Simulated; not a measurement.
# Ge2Bi: one candidate structure

Aim: relax Ge2Bi from this start, CaCl2 type (Pnnm, No. 58), and see where it ends.

Computed with an electronic-structure code (DFT PBE, scalar-relativistic, plane waves, PAW, unless a step's input says otherwise).

## (1) Starting point

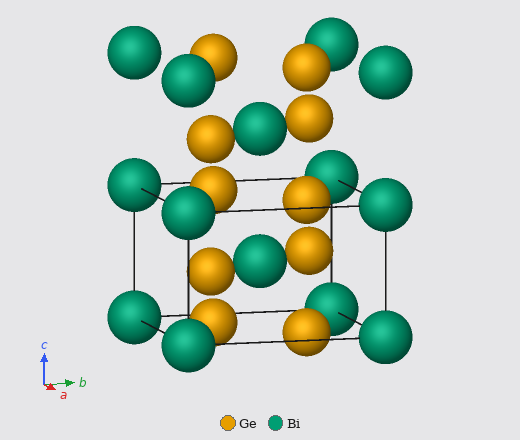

The starting structure, seen slightly off an axis (germanium amber, bismuth teal). 1×1×2 cells are drawn. Atoms on the faces are drawn again on the opposite ones.

As a file:

```
Ge Bi
1.0
     5.85943    0.00000    0.00000
     0.00000    6.03784    0.00000
     0.00000    0.00000    3.94385
Ge Bi
4 2
Direct
  0.22500 0.82500 0.50000
  0.72500 0.67500 0.00000
  0.77500 0.17500 0.50000
  0.27500 0.32500 0.00000
  0.50000 0.50000 0.50000
  0.00000 0.00000 0.00000
```

## (2) Probe: one point at the start

File input.yaml:

```yaml
crystal:
  lattice:
    - [5.8594318044, 0.0, 0.0]
    - [0.0, 6.0378439908, 0.0]
    - [0.0, 0.0, 3.9438483299]
  atoms:
    - { symbol: Ge, position: [0.225, 0.825, 0.5] }
    - { symbol: Ge, position: [0.725, 0.675, 0.0] }
    - { symbol: Ge, position: [0.775, 0.175, 0.5] }
    - { symbol: Ge, position: [0.275, 0.325, 0.0] }
    - { symbol: Bi, position: [0.5, 0.5, 0.5] }
    - { symbol: Bi, position: [0.0, 0.0, 0.0] }
basis:
  ecutwfc: 420
kpoints:
  mp_grid: { grid: [4, 4, 4] }
hamiltonian:
  xc: pbe
scf:
  occupations: { method: gaussian, width: 0.1 }
  lower_state_search: "off"
output:
  forces: true
  stress: true
  eigenvalues: true
```

Command:

```bash
$ dft run input.yaml --threads 1 --pin off --max-ram 2560MiB --backend cpu --events-out ev --progress --plain --runs-dir out
```

Standard output, shortened:

```text
[...]
SCF converged after 8 iterations
Free energy (F): -41964.893937 eV
[...]
E sigma→0 (E₀):  -41964.884037 eV
Entropy (-TS):   -0.019800 eV (-3.300 meV/atom)
Fermi energy:    11.383494 eV
[...]
--- Forces (eV/Å), atoms counted from 1 ---
  atom   1  Ge     0.71351221     0.42686839     0.00000000
  atom   2  Ge     0.71351221    -0.42686839     0.00000000
  atom   3  Ge    -0.71351221    -0.42686839     0.00000000
  atom   4  Ge    -0.71351221     0.42686839     0.00000000
  atom   5  Bi     0.00000000     0.00000000     0.00000000
  atom   6  Bi     0.00000000    -0.00000000     0.00000000
[...]
--- Stress (GPa, compression-positive) ---
       23.677765       0.000000      -0.000000
        0.000000      28.244619      -0.000000
       -0.000000      -0.000000      28.061197
  P = ⅓ Tr σ = 26.6612 GPa (266.612 kbar)
--- Band table (eV; the first three rows and the last of 27) ---
[...]
```

Run time: 11 s. Hardware: 1 thread of Arm Neoverse V2, shared host; peak memory 0.45 GiB.

From the probe: pressure 26.7 GPa, largest force 0.83 eV/Å, gap on this mesh none (metal). Stress or forces are large, so a loose relaxation on a coarse mesh comes first.

(Continued in part 2 of 4.)
